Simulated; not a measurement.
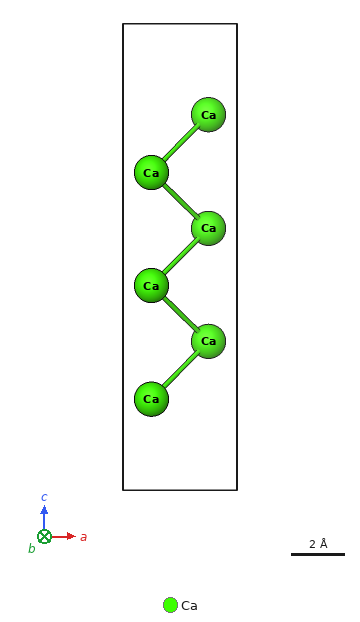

*The structure as given in the input (ball-and-stick view of the cell of the calculation, with the vacuum cut short, along the b axis). An atom can appear more than once, as a periodic image.*

Near neighbours in the periodic cell (some may lie outside the picture): Ca has 4 Ca at 3.82 Å; Ca has 8 Ca at 3.77 to 3.82 Å.

**Run report: Ca, single-point calculation**

Ca (slab, 6 atoms in the cell), computed with DFT, PBE, norm-conserving pseudopotentials, the program's default files, scalar-relativistic, no spin polarisation.

It belongs to a series of runs on one base structure; here: norm-conserving files.

## Input
```yaml
crystal:
  lattice:
    - [4.3855240518, 0.0, 0.0]
    - [0.0, 4.3855240518, 0.0]
    - [0.0, 0.0, 30.9638]
  atoms:
    - { symbol: Ca, position: [0.25, 0.25, 0.323345718] }
    - { symbol: Ca, position: [0.75, 0.75, 0.3951877634] }
    - { symbol: Ca, position: [0.25, 0.25, 0.4645201] }
    - { symbol: Ca, position: [0.75, 0.75, 0.5354799564] }
    - { symbol: Ca, position: [0.25, 0.25, 0.6048121998] }
    - { symbol: Ca, position: [0.75, 0.75, 0.6766542622] }
kpoints:
  mp_grid: { grid: [9, 9, 1] }
scf:
  occupations: { method: fermi_dirac, width: 0.05 }
hamiltonian:
  xc: pbe
  pseudopotentials: { kind: nc }
output:
  forces: true
  stress: true
  eigenvalues: true
efield:
  axis: 3
  amplitude: 0
  dipole_correction: true
```

Run on 2 threads of AMD EPYC (Zen 5), 32 GiB of memory available, shared host.

Launched with:
```bash
dft run input.yaml --threads 2 --pin off --max-ram 4096MiB --backend cpu --events-out ev --progress --plain --runs-dir out
```

## The program's output
```
Engine: dft, x86_64-unknown-linux-gnu
Pseudopotentials: kind: nc
Pseudopotential: Ca, nc, valence charge 10, recommended cutoff 925.187132 eV (normal), Ca.nc.paw (PseudoDojo's, or run here from an input of PseudoDojo's: the run reads no file of this project's for it)
Functional definition: PBE
  parameter kappa = 0.804
  parameter beta = 0.06672455060314922
  exchange = pbe_x(kappa = kappa, mu = beta*pi^2/3)
  correlation = pbe_c(beta = beta)
Crystal: 6 atoms, lattice volume = 595.521 Å³
Basis set: ecut = 925.187132 eV, 38109 PW (Γ), exchange–correlation on 90×90×640 points (8 copies of the dense FFT grid, shifted against one another)
Bands: 36, of which v1, the nominal top of the filled ones, is band 30 counted from 1 (29 counted from 0)
Symmetry: 8 space group operations
k-points: 15 of 81
Non-local potential: Ca, projectors of the file, l = 0: 2, l = 1: 2, l = 2: 2
Initial density: superposition of atomic densities (neutral atoms: chi_scale 0, normalization atom)
Initial wavefunctions: pseudopotential atomic-orbital guess
Functional: x = pbe(κ = 0.804, μ = 0.2195149727645171), c = pbe(β = 0.06672455060314922)
SCF iter   1: F=—  HF=-6320.494327 eV  |F-HF|=—  |Δ(HF+E_count)|=         —  Δρ=9.53e-3  dr2=1.73e1  ethr=3.10e-3  p=0.000 e·Å  D=2.79e-13 V/Å  ΔV_dip=-0.00 eV  dr2_dipole=1.46e-9  V_vac-E_F(+/−)=4.96/4.96 eV  ⟨swp⟩=29.4  Hψ=5336  notcnv=0
efield: sawtooth ramp at fractional position 0.9500 (placed from the atoms, in the widest stretch of the axis that holds none; the zero of the levels goes with the place), width 0.1000; the density the first Hamiltonian is built on has a dipole p = 0.000 e·Å; the dipole correction subtracts the counter field D = 2.79e-13 V/Å, which shifts the + side's vacuum level by -0.00 eV against the − side's; the planar-averaged density in the ramp window peaks in size at 7.8e-9 e/Å³
preconditioner: auto → LDOS  [metal: Δε(μ)=0.010 eV  Ē_g=1.999 eV  σ=0.050 eV  W_gap=0.05  n_scr=62 (ndim 8)  ℏωp=5.3 eV  f_vac=0.493  D(μ)=8.35/eV (n_scr^D=42)  β→1.0]
SCF iter   2: F=—  HF=-6319.305926 eV  |F-HF|=—  |Δ(HF+E_count)|=    1.19e0  Δρ=2.63e-3  dr2=3.15e-1  ethr=3.10e-3  p=-0.000 e·Å  D=-2.27e-5 V/Å  ΔV_dip=0.00 eV  dr2_dipole=3.14e-6  V_vac-E_F(+/−)=2.52/2.52 eV  ⟨swp⟩=7.1  Hψ=1105  notcnv=0
SCF iter   3: F=—  HF=-6319.318300 eV  |F-HF|=—  |Δ(HF+E_count)|=   1.24e-2  Δρ=9.65e-4  dr2=1.71e-2  ethr=5.25e-4  p=0.000 e·Å  D=2.29e-5 V/Å  ΔV_dip=-0.00 eV  dr2_dipole=4.28e-8  V_vac-E_F(+/−)=2.78/2.78 eV  ⟨swp⟩=4.5  Hψ=904  notcnv=0
SCF iter   4: F=—  HF=-6319.321395 eV  |F-HF|=—  |Δ(HF+E_count)|=   3.10e-3  Δρ=2.89e-4  dr2=7.06e-3  ethr=2.84e-5  p=0.000 e·Å  D=2.14e-6 V/Å  ΔV_dip=-0.00 eV  dr2_dipole=1.41e-7  V_vac-E_F(+/−)=2.72/2.72 eV  ⟨swp⟩=5.3  Hψ=1363  notcnv=0
SCF iter   5: F=—  HF=-6319.321098 eV  |F-HF|=—  |Δ(HF+E_count)|=   2.97e-4  Δρ=7.10e-5  dr2=2.08e-4  ethr=1.18e-5  p=0.000 e·Å  D=3.37e-6 V/Å  ΔV_dip=-0.00 eV  dr2_dipole=3.82e-9  V_vac-E_F(+/−)=2.76/2.76 eV  ⟨swp⟩=1.7  Hψ=571  notcnv=0
SCF iter   6: F=—  HF=-6319.321125 eV  |F-HF|=—  |Δ(HF+E_count)|=   2.66e-5  Δρ=3.55e-5  dr2=3.55e-5  ethr=3.47e-7  p=0.000 e·Å  D=1.60e-6 V/Å  ΔV_dip=-0.00 eV  dr2_dipole=9.78e-11  V_vac-E_F(+/−)=2.76/2.76 eV  ⟨swp⟩=3.2  Hψ=807  notcnv=0
SCF iter   7: F=—  HF=-6319.321075 eV  |F-HF|=—  |Δ(HF+E_count)|=   4.96e-5  Δρ=1.93e-5  dr2=7.71e-6  ethr=5.91e-8  p=-0.000 e·Å  D=-4.69e-8 V/Å  ΔV_dip=0.00 eV  dr2_dipole=1.89e-11  V_vac-E_F(+/−)=2.76/2.76 eV  ⟨swp⟩=2.9  Hψ=967  notcnv=0
SCF iter   8: F=—  HF=-6319.321075 eV  |F-HF|=—  |Δ(HF+E_count)|=   1.02e-7  Δρ=4.29e-6  dr2=2.56e-7  ethr=1.28e-8  p=0.000 e·Å  D=1.20e-7 V/Å  ΔV_dip=-0.00 eV  dr2_dipole=2.28e-13  V_vac-E_F(+/−)=2.76/2.76 eV  ⟨swp⟩=2.5  Hψ=703  notcnv=0
SCF iter   9: F=-6319.321075 eV  HF=-6319.321075 eV  |F-HF|=8.54e-9  |Δ(HF+E_count)|=   1.09e-7  Δρ=1.21e-6  dr2=2.91e-8  ethr=1.67e-10  p=0.000 e·Å  D=3.75e-8 V/Å  ΔV_dip=-0.00 eV  dr2_dipole=2.87e-14  V_vac-E_F(+/−)=2.76/2.76 eV  ⟨swp⟩=23.9  Hψ=4298  notcnv=0
SCF 1 converged in 9 iterations: F = -6319.321075 eV  dr2 = 2.91e-8
SCF converged after 9 iterations
Free energy (F): -6319.321075 eV
Harris-Foulkes:  -6319.321075 eV  (|F-HF|=8.54e-9)
Internal energy: -6319.239417 eV  (E = F + TS)
E sigma→0 (E₀):  -6319.280246 eV
Entropy (-TS):   -0.081658 eV (-13.610 meV/atom)
Fermi energy:    0.652541 eV
Dipole field:    D = 0.000000 V/Å  (p = 0.000001 e·Å, saw-weighted, corrected)
Work function:   Φ+ = 2.7569 eV   Φ− = 2.7569 eV
Levels:          The Fermi level and band energies are counted from a zero that moves with the ramp; work functions are not
--- Per-component energies (eV) ---
  E_band       = -1322.789985
  E_kinetic    = 2147.950248
  E_local      = -35361.879316  (includes V_loc(G=0)·N_el)
  E_nonlocal   = 540.631470
  E_hartree    = 16235.343538
  E_xc         = -1188.024855
  E_vxc        = -1120.152401  (∫ρ·V_xc dr)
  E_efield     = 0.000000  (sawtooth field / dipole correction)
  E_vefield    = -0.000000  (∫n·V_field dr)
  E_ewald      = 11306.739498
  E_smearing   = -0.081658  (= −TS)
  E_closure    = 0.000000  (closes the sum)
  Σ components = -6319.321075   (vs F -6319.321075, Δ=0.00e0)
--- Forces (eV/Å), atoms counted from 1 ---
  atom   1  Ca     0.00000000     0.00000000     0.00373310
  atom   2  Ca     0.00000000     0.00000000     0.00101782
  atom   3  Ca    -0.00000000     0.00000000     0.00402062
  atom   4  Ca     0.00000000     0.00000000    -0.00402376
  atom   5  Ca    -0.00000000     0.00000000    -0.00101438
  atom   6  Ca    -0.00000000     0.00000000    -0.00373301
  max |Σ_I F_I| component: 3.81e-7 eV/Å
--- Stress (GPa, compression-positive) ---
       -0.422583       0.000000       0.000000
        0.000000      -0.422583       0.000000
        0.000000       0.000000      -0.015172
  P = ⅓ Tr σ = -0.2868 GPa (-2.868 kbar)
--- Band table (eV; the first three rows and the last of 15) ---
  k-point 0: bands = ["-42.2072", "-42.2072", "-41.4046", "-41.3936", "-41.3804", "-41.3784", "-23.1970", "-23.1970", "-23.1414", "-23.1414", "-23.1414", "-23.1414", "-22.4142", "-22.4079", "-22.4079", "-22.4020", "-22.3736", "-22.3736", "-22.3693", "-22.3350", "-22.3350", "-22.3311", "-22.3193", "-22.3193", "-3.2376", "-2.7193", "-1.9254", "-0.9658", "-0.0521", "0.5427", "0.7797", "1.0593", "1.4488", "1.4693", "1.5512", "2.2224"]
  k-point 1: bands = ["-42.2071", "-42.2071", "-41.4039", "-41.3934", "-41.3805", "-41.3788", "-23.1968", "-23.1968", "-23.1437", "-23.1437", "-23.1411", "-23.1411", "-22.4184", "-22.4147", "-22.4052", "-22.3933", "-22.3878", "-22.3725", "-22.3556", "-22.3453", "-22.3358", "-22.3235", "-22.3226", "-22.3216", "-3.1274", "-2.6138", "-1.8274", "-0.8768", "0.0254", "0.6000", "0.7542", "1.0145", "1.4708", "1.4927", "1.5128", "2.0704"]
  k-point 2: bands = ["-42.2069", "-42.2069", "-41.4019", "-41.3929", "-41.3808", "-41.3799", "-23.1965", "-23.1965", "-23.1497", "-23.1496", "-23.1405", "-23.1405", "-22.4304", "-22.4206", "-22.3976", "-22.3970", "-22.3877", "-22.3694", "-22.3547", "-22.3448", "-22.3383", "-22.3295", "-22.3281", "-22.3188", "-2.8032", "-2.3043", "-1.5429", "-0.6251", "0.2371", "0.4915", "0.7860", "0.8212", "1.2282", "1.6109", "1.6135", "1.8251"]
  k-point 14: bands = ["-42.2056", "-42.2056", "-41.3941", "-41.3937", "-41.3812", "-41.3812", "-23.1932", "-23.1932", "-23.1590", "-23.1590", "-23.1589", "-23.1589", "-22.4422", "-22.4411", "-22.4047", "-22.3979", "-22.3834", "-22.3779", "-22.3722", "-22.3660", "-22.3470", "-22.3434", "-22.3241", "-22.3224", "-0.3757", "-0.0384", "0.0646", "0.4240", "0.6140", "0.6363", "0.7240", "0.8688", "0.9325", "0.9430", "0.9470", "1.1227"]
```

## Key numbers

| quantity | value |
| --- | --- |
| outcome | converged |
| electrons treated | 60 |
| free energy | −6319.3211 eV |
| Fermi energy | 0.653 eV |
| largest force (length of the vector) | 0.004 eV/Å |
| wall time | 19 s (CPU time 37 s) |
| peak memory | 1.6 GiB |
